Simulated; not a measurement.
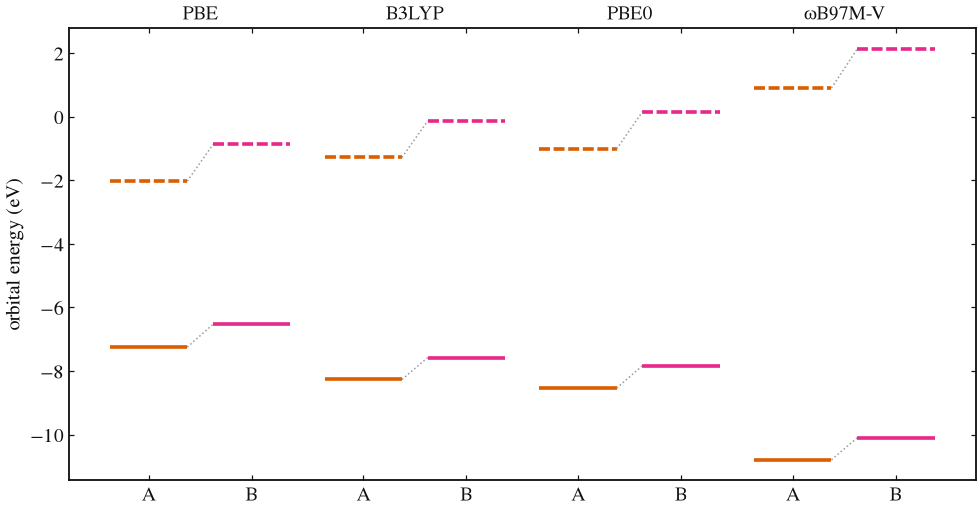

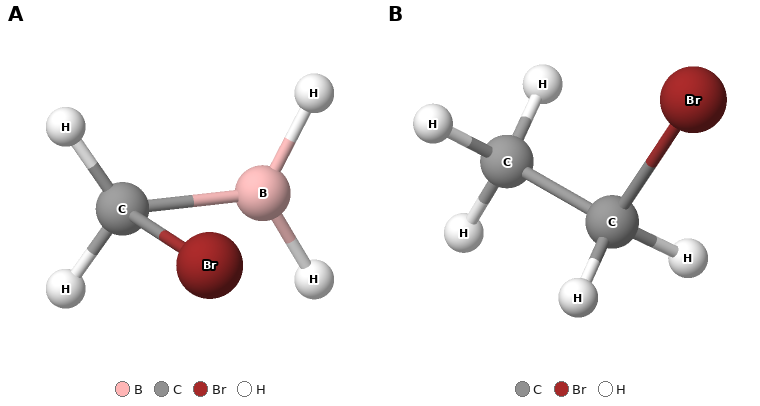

One change: A, CH₄BBr (SMILES BCBr), becomes B, C₂H₅Br (SMILES CCBr). BH₂ on C is replaced by CH₃. HOMO (solid) and LUMO (dashed) computed in def2-TZVPP at PBE0-D4/def2-TZVP geometries, both minima by their frequencies, gas phase. Empty levels above zero depend strongly on the basis.

What does the change do to HOMO and LUMO?

Answer. PBE: the HOMO rises by 0.72 eV, the LUMO rises by 1.15 eV, and the separation goes from 5.22 to 5.66 eV. B3LYP: the HOMO rises by 0.69 eV, the LUMO rises by 1.15 eV, and the separation goes from 6.98 to 7.44 eV. PBE0: the HOMO rises by 0.71 eV, the LUMO rises by 1.17 eV, and the separation goes from 7.52 to 7.99 eV. ωB97M-V: the HOMO rises by 0.69 eV, the LUMO rises by 1.23 eV, and the separation goes from 11.69 to 12.23 eV.

Do the functionals agree on the effect?

Answer. They agree on the direction for both levels; the HOMO shift lies between 0.69 and 0.72 eV and the LUMO shift between 1.15 and 1.23 eV, while the separations themselves differ by up to 6.6 eV between functionals.
